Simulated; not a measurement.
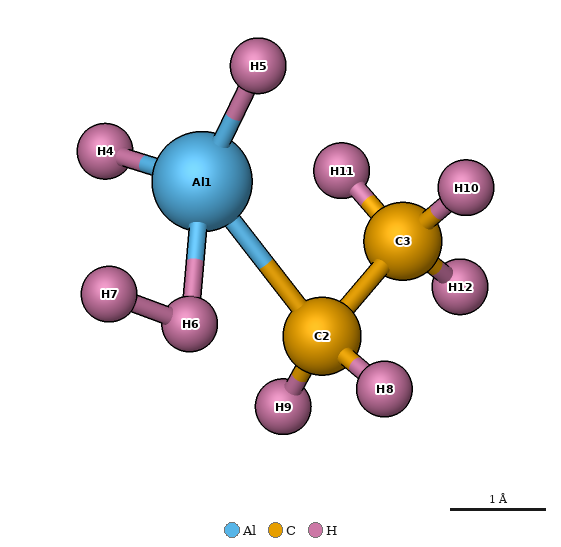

C$_{2}$H$_{9}$Al, before the constrained relaxation. The picture is a ball-and-stick view, seen at a tilt.

The reaction that was planned forms Al1–H7, C2–H6 and breaks Al1–C2, H6–H7 (atoms numbered from 1 in input order).

The calculation used an electronic-structure code, RKS PBE0-D4/def2-SVP.

Input file:
```yaml
crystal:
  periodic: [false, false, false]
  atoms:
    - {symbol: Al, position_ang: [-0.292600, 0.396700, 1.185800]}
    - {symbol: C, position_ang: [0.313500, -0.741300, -0.460100]}
    - {symbol: C, position_ang: [-0.039400, 0.505000, -1.291000]}
    - {symbol: H, position_ang: [-1.815600, 0.428200, 1.459500]}
    - {symbol: H, position_ang: [0.475500, 1.707400, 1.477700]}
    - {symbol: H, position_ang: [0.466700, -1.097100, 1.279100]}
    - {symbol: H, position_ang: [0.393500, -1.083500, 2.315300]}
    - {symbol: H, position_ang: [1.304800, -1.092500, -0.758400]}
    - {symbol: H, position_ang: [-0.384600, -1.543700, -0.733800]}
    - {symbol: H, position_ang: [0.784800, 1.220800, -1.291400]}
    - {symbol: H, position_ang: [-0.914500, 1.031400, -0.858800]}
    - {symbol: H, position_ang: [-0.292100, 0.268700, -2.323800]}
basis:
  gaussian: {orbitals: def2-SVP}
hamiltonian: {xc: pbe0, dispersion: d4}
relax: {f_tol: 0.04, max_steps: 150, escape_saddle: false, constraints: [{distance: [0, 6]}, {distance: [1, 5]}, {distance: [0, 1]}, {distance: [5, 6]}]}
```

Run as
```bash
dft run in.yaml --threads 4 --pin off --events-out ev --progress --plain --max-ram 9574MiB
```

Question: Where does the constrained relaxation end?

Answer: The energy falls by 34.0 kJ/mol in 5 accepted moves (7 points after the start). Largest force component left free by the constraints: 0.6 eV/Å at the start, 0.03 eV/Å at the end. The line search rejected the trial steps at points 4, 6 of the run, counted from 0. The largest move after the best rigid fit is that of H11, 0.68 Å. By element the largest moves are H 0.68 Å, C 0.27 Å, Al 0.19 Å. Some distances before and after: Al1–H11 2.229 → 3.039 Å, Al1–H6 1.678 → 1.757 Å, Al1–H4 1.548 → 1.586 Å, C2–H8 1.093 → 1.106 Å. Among the angles between lasting bonds that change: Al1–C2–C3 85.3° → 106.8°, Al1–C2–H8 130.7° → 116.0°, H5–Al1–H6 121.3° → 110.7°.

Final geometry:

```xyz
12

Al   -0.3181    0.4256    1.3768
C     0.1450   -0.5297   -0.4244
C    -0.0396    0.5110   -1.5392
H    -1.8225    0.2719    1.8549
H     0.6890    1.5544    1.8542
H     0.5093   -1.1165    1.2182
H     0.4909   -1.1587    2.2560
H     1.1647   -0.9498   -0.5027
H    -0.5500   -1.3740   -0.5794
H     0.6811    1.3395   -1.4471
H    -1.0496    0.9546   -1.5255
H     0.0998    0.0719   -2.5419
```

After the run, drawn alike:

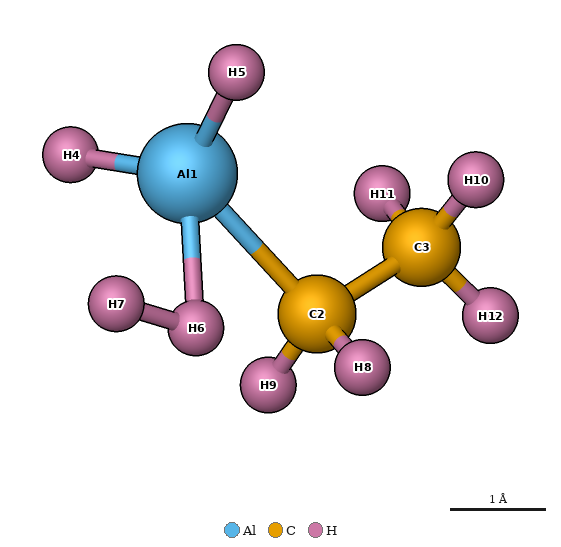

Cost: the PBE0-D4/def2-SVP run behind this (12 atoms in its input) took 8 s of wall time on 4 threads of Intel Xeon 6975P-C. The host was shared, so the time is rough. The program was a development build.
